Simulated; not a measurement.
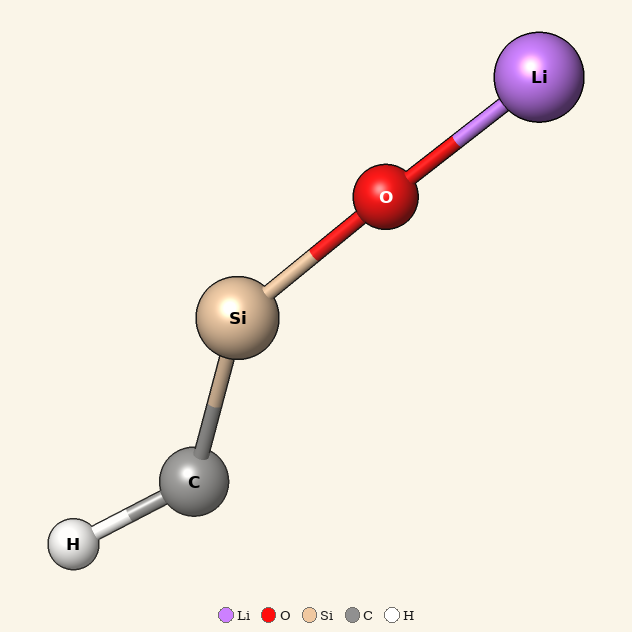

The computed structure is the end point of a PBE-D4/def2-SVP optimisation. No frequency run is at hand to confirm it as a minimum. Properties computed with RKS PBE-D4/def2-SVP.

> Estimate the dipole moment.

9.10 D.

Run time: the run behind this (5 atoms in its input) took 17 s of wall time on 2 threads of Arm Neoverse V1. The host was shared with other jobs. The program was a development build.
